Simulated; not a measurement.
## Run report: ScC$_{3}$, geometry relaxation (part 1 of 2)

- system: ScC$_{3}$ (Pm-3m, 4 atoms in the cell)
- method: DFT PBE, scalar-relativistic, plane waves, PAW, no spin polarisation

The structure was made by swapping elements on the sites of another compound; it need not be a known phase. It belongs to a series of runs on one base structure; here: ReO3 type (Pm-3m, No. 221).

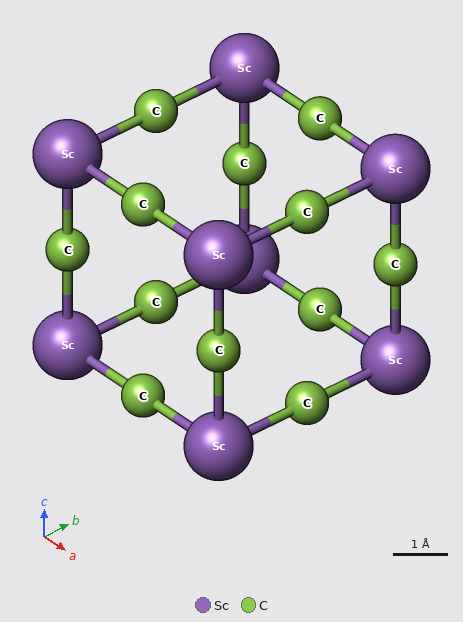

The structure as given in the input (ball-and-stick view of the cell of the calculation, seen at an oblique angle). Near neighbours in the crystal (not all of them lie inside the picture): Sc has 6 C at 2.19 Å; C has 2 Sc at 2.19 Å.

## Input file
```yaml
crystal:
  lattice:
    - [4.3849741001, 0.0, 0.0]
    - [0.0, 4.3849741001, 0.0]
    - [0.0, 0.0, 4.3849741001]
  atoms:
    - { symbol: Sc, position: [0.0, 0.0, 0.0] }
    - { symbol: C, position: [0.5, 0.0, 0.0] }
    - { symbol: C, position: [0.0, 0.5, 0.0] }
    - { symbol: C, position: [0.0, 0.0, 0.5] }
basis:
  ecutwfc: 420
kpoints:
  mp_grid: { grid: [10, 10, 10] }
hamiltonian:
  xc: pbe
scf:
  occupations: { method: gaussian, width: 0.1 }
output:
  forces: true
  stress: true
  eigenvalues: true
  write_density: true
  write_potential: true
  elf: true
  volumetric_format: npy
relax:
  adjacent_minimum: "off"
  f_tol: 0.01
  max_steps: 80
  cell: { stress_tol: 0.05 }
```

Command:
```bash
dft run input.yaml --threads 1 --pin off --max-ram 2560MiB --backend cpu --events-out ev --progress --plain --runs-dir out
```

## Log
```
Engine: dft, x86_64-unknown-linux-gnu
Pseudopotentials: kind: paw
Pseudopotential: Sc, paw, valence charge 11, recommended cutoff 420 eV (normal), Sc.paw
Pseudopotential: C, paw, valence charge 4, recommended cutoff 420 eV (normal), C.paw
Functional definition: PBE
  parameter kappa = 0.804
  parameter beta = 0.06672455060314922
  exchange = pbe_x(kappa = kappa, mu = beta*pi^2/3)
  correlation = pbe_c(beta = beta)
Crystal: 4 atoms, lattice volume = 84.314 Å³
Basis set: ecut = 420 eV, 1647 PW (Γ), exchange–correlation on 60×60×60 points (8 copies of the dense FFT grid, shifted against one another)
Bands: 16, of which v1, the nominal top of the filled ones, is band 12 counted from 1 (11 counted from 0)
Symmetry: 48 space group operations
Space group: Pm-3m (ITA 221), of the structure as read, at distance tolerance 4.4e-5 Å
k-points: 56 of 1000
Non-local potential: Sc, projectors of the file, l = 0: 3, l = 1: 2, l = 2: 3, l = 3: 1
Non-local potential: C, projectors of the file, l = 0: 2, l = 1: 2, l = 2: 1
PAW form: soft (Blöchl's): semilocal exchange-correlation on the pseudo side does not see the compensation charge
PAW one-centre angular grid: Sc, 590 points (default); XC on 64 Gauss nodes
PAW one-centre angular grid: C, 110 points (default); XC on 64 Gauss nodes
Initial density: superposition of atomic densities (neutral atoms: chi_scale 0, normalization atom), corrected by the library's trained network
Initial wavefunctions: pseudopotential atomic-orbital guess
Functional: x = pbe(κ = 0.804, μ = 0.2195149727645171), c = pbe(β = 0.06672455060314922)
SCF iter   1: F=—  HF=-2875.074148 eV  |F-HF|=—  |Δ(HF+E_count)|=         —  Δρ=3.83e-3  dr2=1.25e-2  ethr=1.77e-3  ⟨swp⟩=4.0  Hψ=3869  notcnv=0
preconditioner: auto → LDOS  [metal: Δε(μ)=0.039 eV  Ē_g=5.122 eV  σ=0.100 eV  W_gap=0.21  n_scr=18 (ndim 8)  ℏωp=15.7 eV  f_vac=0.111  D(μ)=3.64/eV (n_scr^D=26)  β→1.0]
SCF iter   2: F=—  HF=-2875.079238 eV  |F-HF|=—  |Δ(HF+E_count)|=   5.09e-3  Δρ=1.36e-3  dr2=6.87e-4  ethr=5.42e-5  ⟨swp⟩=2.4  Hψ=1787  notcnv=0
SCF iter   3: F=—  HF=-2875.079680 eV  |F-HF|=—  |Δ(HF+E_count)|=   4.42e-4  Δρ=2.56e-4  dr2=1.20e-4  ethr=2.99e-6  ⟨swp⟩=2.5  Hψ=1550  notcnv=0
SCF iter   4: F=—  HF=-2875.079676 eV  |F-HF|=—  |Δ(HF+E_count)|=   4.31e-6  Δρ=5.74e-5  dr2=2.11e-6  ethr=5.20e-7  ⟨swp⟩=2.5  Hψ=1349  notcnv=0
SCF iter   5: F=—  HF=-2875.079659 eV  |F-HF|=—  |Δ(HF+E_count)|=   1.66e-5  Δρ=2.50e-5  dr2=5.00e-7  ethr=9.18e-9  ⟨swp⟩=2.0  Hψ=1520  notcnv=0
SCF iter   6: F=-2875.079659 eV  HF=-2875.079659 eV  |F-HF|=2.00e-8  |Δ(HF+E_count)|=   7.84e-8  Δρ=7.05e-6  dr2=5.00e-8  ethr=4.35e-10  ⟨swp⟩=5.8  Hψ=5278  notcnv=0
SCF 1 converged in 6 iterations: F = -2875.079659 eV  dr2 = 5.00e-8
  greatest PAW one-centre occupation: 0.998 electrons in one spin orbital (limit 2), on the Sc atom at site 0 (counted from 0), in its partial waves of l = 0
relax step   1: F+E_penalty+E_count = -2875.07965916 eV  Δ(F+E_penalty+E_count) = +0.000e0 eV  max|allowed force component| = 3.123e-30 eV/Å  Δτ_max = 0.0000 Å  P = -1.460 GPa  Ω = 84.314 Å³  (6 SCF iters, dr2 threshold 1.00e-7 eV, accepted)
Crystal: 4 atoms, lattice volume = 82.518 Å³
Basis set: ecut = 420 eV, 1575 PW (Γ), exchange–correlation on 60×60×60 points (8 copies of the dense FFT grid, shifted against one another)
Initial density: handed on by an earlier stage of this run
Initial wavefunctions: those handed on with the density
iter 1 solved again at ethr=2.21e-5 eV; its pass at ethr=3.10e-3 eV (dr2=5.09e-3 eV) is discarded
SCF iter   1: F=—  HF=-2875.093697 eV  |F-HF|=—  |Δ(HF+E_count)|=         —  Δρ=1.58e-3  dr2=4.90e-3  ethr=2.21e-5  ⟨swp⟩=1.1  Hψ=5680  notcnv=0
preconditioner: auto → LDOS  [metal: Δε(μ)=0.038 eV  Ē_g=5.156 eV  σ=0.100 eV  W_gap=0.21  n_scr=18 (ndim 8)  ℏωp=15.8 eV  f_vac=0.117  D(μ)=3.72/eV (n_scr^D=26)  β→1.0]
SCF iter   2: F=—  HF=-2875.092220 eV  |F-HF|=—  |Δ(HF+E_count)|=   1.48e-3  Δρ=8.38e-4  dr2=2.36e-4  ethr=2.13e-5  ⟨swp⟩=2.8  Hψ=1508  notcnv=0
SCF iter   3: F=—  HF=-2875.092363 eV  |F-HF|=—  |Δ(HF+E_count)|=   1.43e-4  Δρ=2.71e-4  dr2=8.78e-5  ethr=1.02e-6  ⟨swp⟩=2.2  Hψ=1506  notcnv=0
SCF iter   4: F=—  HF=-2875.092343 eV  |F-HF|=—  |Δ(HF+E_count)|=   1.96e-5  Δρ=5.03e-5  dr2=1.58e-6  ethr=3.82e-7  ⟨swp⟩=2.1  Hψ=1496  notcnv=0
SCF iter   5: F=—  HF=-2875.092344 eV  |F-HF|=—  |Δ(HF+E_count)|=   2.01e-7  Δρ=2.21e-5  dr2=4.21e-7  ethr=1.74e-9  ⟨swp⟩=9.0  Hψ=6395  notcnv=0
SCF iter   6: F=-2875.092344 eV  HF=-2875.092344 eV  |F-HF|=2.46e-8  |Δ(HF+E_count)|=   5.21e-8  Δρ=6.97e-6  dr2=3.87e-8  ethr=1.74e-9  ⟨swp⟩=7.8  Hψ=4917  notcnv=0
SCF 2 converged in 6 iterations: F = -2875.092344 eV  dr2 = 3.87e-8
relax step   2: F+E_penalty+E_count = -2875.09234361 eV  Δ(F+E_penalty+E_count) = -1.268e-2 eV  max|allowed force component| = 3.780e-30 eV/Å  Δτ_max = 0.0000 Å  P = -0.465 GPa  Ω = 82.518 Å³  energy of the carried Pulay correction = +1.826e-3 eV  (6 SCF iters, dr2 threshold 4.00e-7 eV, accepted)
Crystal: 4 atoms, lattice volume = 81.704 Å³
iter 1 solved again at ethr=4.76e-6 eV; its pass at ethr=3.10e-3 eV (dr2=1.10e-3 eV) is discarded
SCF iter   1: F=—  HF=-2875.094634 eV  |F-HF|=—  |Δ(HF+E_count)|=         —  Δρ=7.32e-4  dr2=1.04e-3  ethr=4.76e-6  ⟨swp⟩=2.5  Hψ=6019  notcnv=0
preconditioner: auto → LDOS  [metal: Δε(μ)=0.025 eV  Ē_g=5.171 eV  σ=0.100 eV  W_gap=0.14  n_scr=18 (ndim 8)  ℏωp=15.9 eV  f_vac=0.117  D(μ)=3.74/eV (n_scr^D=26)  β→1.0]
SCF iter   2: F=—  HF=-2875.094324 eV  |F-HF|=—  |Δ(HF+E_count)|=   3.10e-4  Δρ=3.87e-4  dr2=5.03e-5  ethr=4.54e-6  ⟨swp⟩=2.8  Hψ=1521  notcnv=0
SCF iter   3: F=—  HF=-2875.094351 eV  |F-HF|=—  |Δ(HF+E_count)|=   2.68e-5  Δρ=1.26e-4  dr2=1.87e-5  ethr=2.19e-7  ⟨swp⟩=2.1  Hψ=1507  notcnv=0
SCF iter   4: F=-2875.094347 eV  HF=-2875.094347 eV  |F-HF|=6.34e-8  |Δ(HF+E_count)|=   4.19e-6  Δρ=2.39e-5  dr2=3.63e-7  ethr=1.74e-9  ⟨swp⟩=6.4  Hψ=5842  notcnv=0
SCF 3 converged in 4 iterations: F = -2875.094347 eV  dr2 = 3.63e-7
relax step   3: F+E_penalty+E_count = -2875.09434689 eV  Δ(F+E_penalty+E_count) = -2.003e-3 eV  max|allowed force component| = 2.399e-30 eV/Å  Δτ_max = 0.0000 Å  P = +0.010 GPa  Ω = 81.704 Å³  energy of the carried Pulay correction = +2.667e-3 eV  (4 SCF iters, dr2 threshold 4.00e-7 eV, accepted)
Initial wavefunctions: pseudopotential atomic-orbital guess (no wavefunctions were taken with the density)
iter 1 solved again at ethr=7.56e-8 eV; its pass at ethr=3.10e-3 eV (dr2=1.74e-5 eV) is discarded
SCF iter   1: F=—  HF=-2875.091949 eV  |F-HF|=—  |Δ(HF+E_count)|=         —  Δρ=8.69e-5  dr2=1.64e-6  ethr=7.56e-8  ⟨swp⟩=2.9  Hψ=6585  notcnv=0
preconditioner: auto → LDOS  [metal: Δε(μ)=0.019 eV  Ē_g=5.169 eV  σ=0.100 eV  W_gap=0.10  n_scr=18 (ndim 8)  ℏωp=15.9 eV  f_vac=0.119  D(μ)=3.73/eV (n_scr^D=26)  β→1.0]
SCF iter   2: F=—  HF=-2875.091950 eV  |F-HF|=—  |Δ(HF+E_count)|=   1.30e-6  Δρ=1.83e-5  dr2=1.46e-7  ethr=7.12e-9  ⟨swp⟩=2.0  Hψ=1546  notcnv=0
SCF iter   3: F=—  HF=-2875.091950 eV  |F-HF|=—  |Δ(HF+E_count)|=   2.90e-8  Δρ=4.60e-6  dr2=1.79e-8  ethr=6.34e-10  ⟨swp⟩=2.8  Hψ=1581  notcnv=0
SCF iter   4: F=—  HF=-2875.091950 eV  |F-HF|=—  |Δ(HF+E_count)|=  9.69e-11  Δρ=2.19e-6  dr2=4.17e-9  ethr=7.76e-11  ⟨swp⟩=2.5  Hψ=1586  notcnv=0
SCF iter   5: F=—  HF=-2875.091950 eV  |F-HF|=—  |Δ(HF+E_count)|=  7.79e-10  Δρ=6.02e-7  dr2=1.41e-10  ethr=1.81e-11  ⟨swp⟩=2.1  Hψ=1500  notcnv=0
SCF iter   6: F=-2875.091950 eV  HF=-2875.091950 eV  |F-HF|=2.73e-12  |Δ(HF+E_count)|=  2.36e-11  Δρ=7.85e-8  dr2=4.96e-12  ethr=1.00e-12  ⟨swp⟩=5.5  Hψ=3557  notcnv=0
SCF 4 converged in 6 iterations: F = -2875.091950 eV  dr2 = 4.96e-12
relax step   4: F+E_penalty+E_count = -2875.09195021 eV  Δ(F+E_penalty+E_count) = +2.397e-3 eV  max|allowed force component| = 3.796e-30 eV/Å  Δτ_max = 0.0000 Å  P = -0.026 GPa  Ω = 81.704 Å³  stress off target by 2.59e-2 GPa  SCF on the basis re-selected at this cell (its energy is not comparable with the rows above)  (6 SCF iters)
```

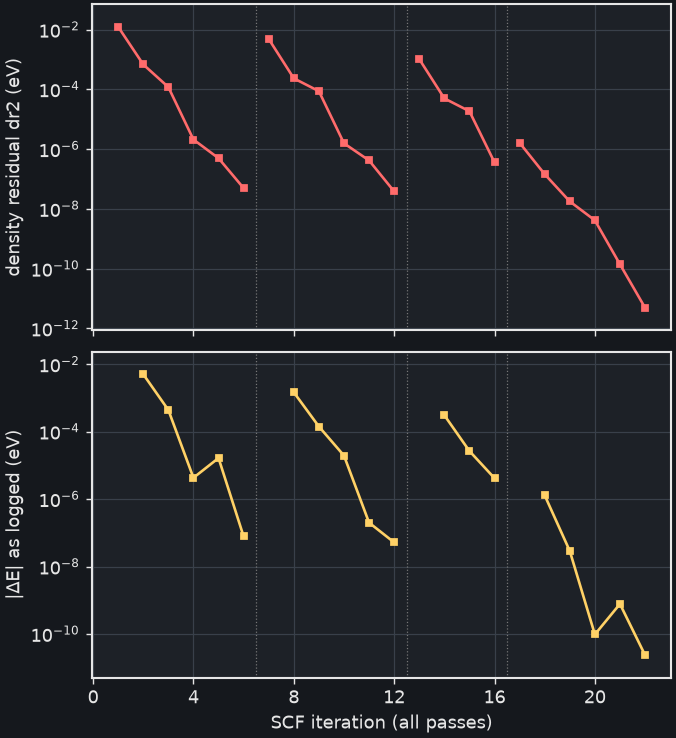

Convergence of the self-consistent field: density residual dr2 and size of the energy change against the SCF iteration. The dotted lines part the SCF passes of the relaxation: geometry steps, rejected trials and re-solves on a re-selected basis. The passes take 6, 6, 4 and 6 iterations.

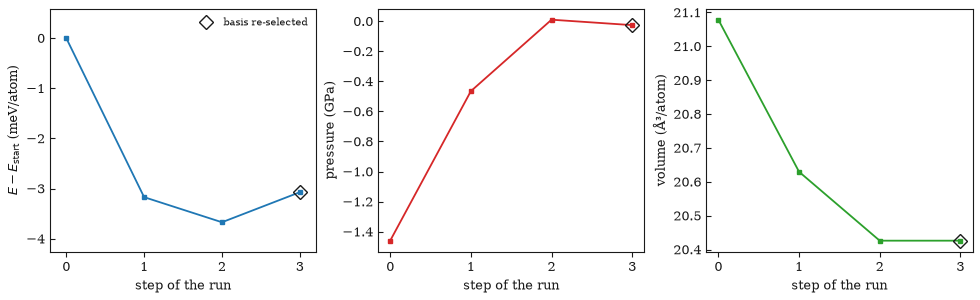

Progress of the relaxation, step by step (the first geometry is step 0 here and step 1 in the log).

Time and hardware: the PBE cell relaxation behind this (4 atoms in its input) took 19 s (wall time) on one thread of Intel Xeon Platinum 8375C (Ice Lake), with a peak memory of 0.44 GiB. The host was shared, so the time is rough. The program was a development build.
